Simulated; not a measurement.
C₇H₄NO (cn) (doublet)

```xyz
13

O     2.7382   -0.0508   -0.1526
C     1.4987   -0.0514   -0.0988
C     0.7164   -1.0904   -0.7354
C    -0.6456   -1.0845   -0.6719
C    -1.3139   -0.0527    0.0235
C    -2.7305   -0.0534    0.0851
N    -3.8835   -0.0537    0.1353
C    -0.5887    0.9797    0.6583
C     0.7736    0.9869    0.6033
H     1.2599   -1.8668   -1.2604
H    -1.2315   -1.8616   -1.1480
H    -1.1319    1.7562    1.1834
H     1.3598    1.7638    1.0792
```

⟨S²⟩ = 0.81, above the pure value of 0.75.

Level of theory: DFT PBE0, Gaussian basis def2-TZVPD.

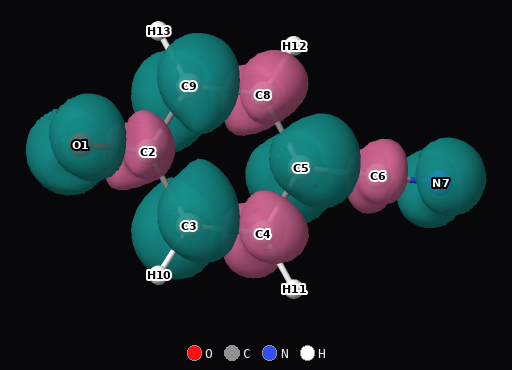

Figure 1. Isosurfaces of the spin density at +0.02 (teal) and −0.02 e/Å³ (pink), seen at a tilt.

### Which atoms carry the spin?

The unpaired spin (1 electron) lies mostly on O1 (about 0.4), C5 (about 0.2), C3 (about 0.2), C9 (about 0.2) and N7 (about 0.1), in electrons by Hirshfeld's partition, with opposite, polarisation-induced spin on C8 and C4.

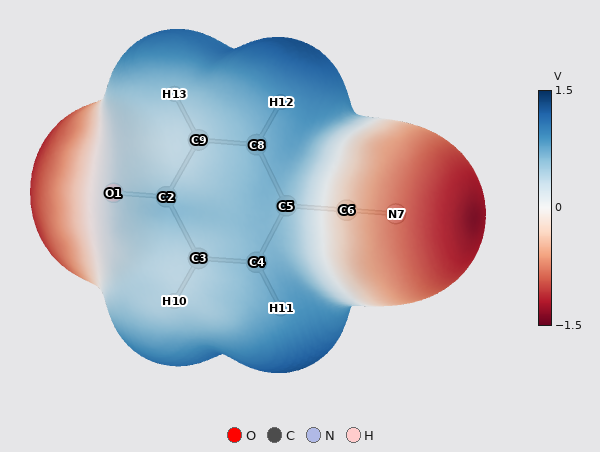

Figure 2. The molecular electrostatic potential painted on the density surface at 0.001 e/bohr³, seen at a tilt; the colour scale runs from red (negative) to blue (positive).

### Describe the electrostatic potential map.

The most negative region (about −1.3 V, or −30 kcal/mol for a unit charge) lies over N7, the most positive (about +1.3 V, or +30 kcal/mol for a unit charge) over H11 and H12. N7 is a likely acceptor of a hydrogen bond.

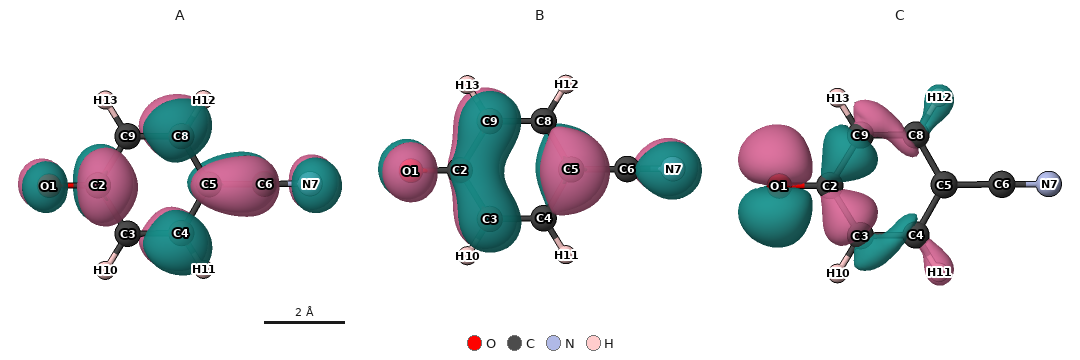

Figure 3. Three frontier orbitals at ±0.1 Å⁻³ᐟ² (teal and pink are the two phases), in no order.

### Which picture is the HOMO−1, the HOMO and the LUMO? All are α orbitals.

C is the HOMO−1 (α) (−8.26 eV). By Hirshfeld shares it lies mainly on O1 (about 65 %), C2 (about 10 %), C3 (about 10 %) and C9 (about 10 %); it is symmetric in the molecular plane (an in-plane orbital: σ, lone-pair or in-plane π type). B is the HOMO (α) (−7.52 eV). By Hirshfeld shares it lies mainly on C5 (about 20 %), O1 (about 20 %), C3 (about 15 %), C9 (about 15 %), N7 (about 10 %) and C2 (about 10 %); it changes sign across the molecular plane (π type); π-bonding across C2–C3 and C2–C9; π-antibonding (a node) across O1–C2. A is the LUMO (α) (−1.62 eV). By Hirshfeld shares it lies mainly on C2 (about 20 %), C4 (about 15 %), C8 (about 15 %), C5 (about 10 %), O1 (about 10 %) and N7 (about 10 %); it changes sign across the molecular plane (π type); π-bonding across C5–C6; π-antibonding (a node) across O1–C2, C4–C5, C5–C8 and C6–N7.

### What is the gap between the highest occupied and lowest empty α orbitals?

5.90 eV between the orbital energies.

Time and hardware: the PBE0 relaxation behind this (13 atoms in its input) took 6.9 min of wall time on 4 threads of Arm Neoverse V1, with a peak memory of 2.5 GiB. Command: `dft run input.yaml --threads 4 --pin off --max-ram 10240MiB --backend cpu --events-out ev --progress --plain --runs-dir out`. The host was shared, so the time is rough. The program was a development build.
